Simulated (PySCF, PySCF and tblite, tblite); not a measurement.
# C6H11FS: conformers and averaged spectra, part 3 of 3

PySCF and tblite. Atoms count from 0. Earlier steps stand in the parts before.

## 10. Boltzmann average: properties at PBE0/pcSseg-1

Job settings and geometry (Å):

```
{"job": {"study": "conf", "smiles": "CSCC1(F)CCC1", "search": {"seed": 8766, "n_embed": 90, "ff_keep": 18, "window": 3.0, "nmax": 10, "temps": [180, 230, 298.15, 330, 400], "t_ref": 298.15, "order": 0.0005}, "level": {"nmr": {"xc": "PBE0", "basis": "pcSseg-1"}}, "kind": "conf"}, "charge": 0, "multiplicity": 1}
C      2.878731     0.112529    -0.785260
S      1.474933    -0.858075    -1.398460
C      0.531489    -1.094719     0.145404
C     -0.213314     0.141688     0.618678
F      0.688497     1.006332     1.222910
C     -1.117316     0.818263    -0.419807
C     -2.346385     0.265457     0.320065
C     -1.444412    -0.137692     1.497808
H      2.527269     1.058723    -0.388001
H      3.400825    -0.455880    -0.020583
H      3.530920     0.281794    -1.635636
H     -0.184516    -1.881842    -0.083875
H      1.220513    -1.439086     0.917630
H     -1.037401     1.901796    -0.373929
H     -0.967526     0.485511    -1.444309
H     -2.792319    -0.589096    -0.183392
H     -3.124076     0.988968     0.549929
H     -1.541711    -1.154387     1.871697
H     -1.494003     0.558966     2.331563
```

Standard output:

```text
conformer  sym    E(xTB)   E(DFT)   G(298.15 K)  weight  dipole/D
    1     C1      0.000    0.000    0.000   0.8609    1.152
    2     C1      1.091    1.690    1.486   0.0701    1.616
    3     Cs      0.918    1.868    1.943   0.0324    1.402
    4     C1      2.583    2.526    2.117   0.0242    2.777
    5     C1      3.051    2.751    2.515   0.0123    3.229

mean shielding (ppm) by class
class atoms           180 K      230 K   298.15 K      330 K      400 K
  0 C  0            165.168    165.098     164.97    164.908     164.78
  1 S  1            566.642    567.358    568.643    569.263    570.509
  2 C  2            138.755    138.771    138.772    138.761     138.72
  3 C  3               87.5     87.586     87.769     87.869     88.089
  4 F  4            317.835    317.675     317.41     317.29    317.065
  5 C  5,7           152.27    152.302    152.359    152.386    152.441
  6 C  6            176.822     176.77    176.679    176.634    176.545
  7 H  8,9,10        29.572     29.572     29.573     29.574     29.576
  8 H  11,12         29.109     29.109     29.107     29.106     29.102
  9 H  13,18         29.303       29.3     29.294     29.291     29.285
 10 H  14,17         29.257     29.264     29.277     29.284     29.298
 11 H  15            30.354      30.34     30.316     30.304     30.281
 12 H  16            29.865     29.867     29.871     29.873     29.877
```

It took 5.4 min on 1 thread of AMD EPYC, shared host. This counts the runs that the step sums up.

The search (ETKDG and KDG, MMFF94s, GFN2-xTB) embedded 90 structures, kept 10 distinct ones after the force field and 6 after xTB; 5 were carried on (window 3.0 kcal/mol at the search's own energies). Energies: PBE0/pcSseg-1 with D3(BJ).

Conformer by conformer (298 K):

| no. | group | mirror pair | ΔE xTB | ΔE DFT | ΔG | weight (%) | μ (D) | C0–S1–C2–C3 (°) | S1–C2–C3–F4 (°) | A, B, C (GHz) |
| --- | --- | --- | --- | --- | --- | --- | --- | --- | --- | --- |
| 1 | C1 | yes | 0.00 | 0.00 | 0.00 | 86.1 | 1.15 | 75 | -78 | 3.18, 1.11, 0.99 |
| 2 | C1 | yes | 1.09 | 1.69 | 1.49 | 7.0 | 1.62 | -110 | -179 | 2.66, 1.18, 1.05 |
| 3 | Cs | no | 0.92 | 1.87 | 1.94 | 3.2 | 1.40 | 180 | 180 | 2.93, 1.11, 0.94 |
| 4 | C1 | yes | 2.58 | 2.53 | 2.12 | 2.4 | 2.78 | -180 | 72 | 3.32, 0.96, 0.91 |
| 5 | C1 | yes | 3.05 | 2.75 | 2.52 | 1.2 | 3.23 | -115 | -76 | 2.81, 1.12, 0.95 |

Energies in kcal/mol. ΔG holds xTB vibrations and rotation, symmetry numbers and mirror pairs.

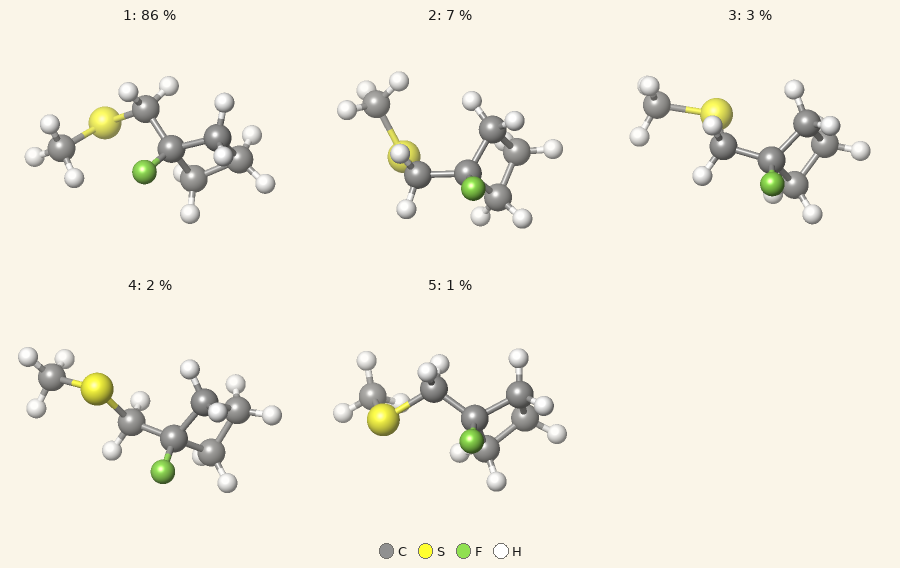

Conformers, most populated first.

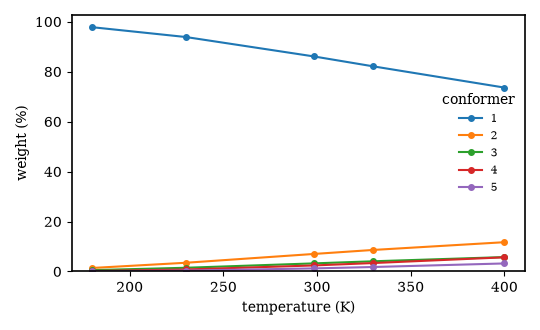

Weights against temperature.

How the weights hang on the way they are made:

| scheme | 1 | 2 | 3 | 4 | 5 | mean μ (D) |
| --- | --- | --- | --- | --- | --- | --- |
| DFT free energy | 86 | 7 | 3 | 2 | 1 | 1.26 |
| DFT energy, symmetry counted | 91 | 5 | 2 | 1 | 1 | 1.22 |
| DFT energy alone | 89 | 5 | 4 | 1 | 1 | 1.22 |
| xTB energy, symmetry counted | 78 | 12 | 8 | 1 | 0 | 1.26 |
| xTB free energy | 69 | 15 | 13 | 2 | 1 | 1.30 |
| lowest conformer only | 100 | 0 | 0 | 0 | 0 | 1.15 |
| equal weights | 20 | 20 | 20 | 20 | 20 | 2.04 |
| conformers found from three starts alone | 90 | 7 | 0 | 3 | 0 | 1.23 |

Shifts against references run at the same level ($^{1}$H TMS 31.72, $^{33}$S CS2 504, $^{19}$F CFCl3 170.9, $^{13}$C TMS 186.9 ppm of shielding), by class of atoms, at 298 K:

| atoms | environment | no. 1 | no. 2 | no. 3 | average |
| --- | --- | --- | --- | --- | --- |
| C3 | fully substituted sp3 carbon bonded to F | 99.5 | 98.3 | 96.5 | 99.2 |
| C2 | sp3 CH2 bonded to S | 48.2 | 46.2 | 48.1 | 48.2 |
| C5, C7 | sp3 CH2 in a ring | 34.7 | 33.8 | 33.3 | 34.6 |
| C0 | methyl carbon bonded to S | 21.7 | 24.9 | 21.7 | 22.0 |
| C6 | sp3 CH2 in a ring | 10.1 | 12.4 | 9.9 | 10.2 |
| H11, H12 | hydrogen on an sp3 CH2 bonded to S | 2.61 | 2.52 | 2.67 | 2.61 |
| H14, H17 | hydrogen on an sp3 CH2 in a ring | 2.46 | 2.14 | 2.60 | 2.44 |
| H13, H18 | hydrogen on an sp3 CH2 in a ring | 2.41 | 2.52 | 2.47 | 2.42 |
| H8, H9, H10 | hydrogen on a methyl carbon bonded to S | 2.14 | 2.17 | 2.14 | 2.14 |
| H16 | hydrogen on an sp3 CH2 in a ring | 1.85 | 1.79 | 1.77 | 1.85 |
| H15 | hydrogen on an sp3 CH2 in a ring | 1.35 | 1.89 | 1.57 | 1.40 |
| S1 | sulfide sulfur | -62 | -89 | -73 | -65 |
| F4 | fluorine on an sp3 carbon | -147.0 | -140.8 | -142.7 | -146.5 |

Effective distances for nuclear Overhauser effects, ⟨r⁻⁶⟩^(−1/6) over all pairs of two classes (Å): H15···H16 1.77; H13···H14 1.99; H13···H16 2.46; H14···H15 2.47; H11···H14 2.83; H14···H16 2.98; H13···H15 3.05; H8···H11 3.16.

## 11. Results

What follows sums up all 3 parts.

```
                                quantity                                                value
                              conformers  5; the first in weight is no. 1 (C1), 86 % at 298 K
                 root-mean-square dipole                                               1.31 D
averaged $^{13}$C shifts (PBE0/pcSseg-1)                     99.2, 48.2, 34.6, 22.0, 10.2 ppm
 averaged $^{1}$H shifts (PBE0/pcSseg-1)               2.61, 2.44, 2.42, 2.14, 1.85, 1.40 ppm
averaged $^{19}$F shifts (PBE0/pcSseg-1)                                           -146.5 ppm
```

What this shows: At 298 K conformer 1 holds 86 % of the ensemble (98 % at 180 K, 74 % at 400 K). Among conformers over 5 %, H15 differs by 0.53 ppm, while the average moves by 0.07 ppm from 180 to 400 K.
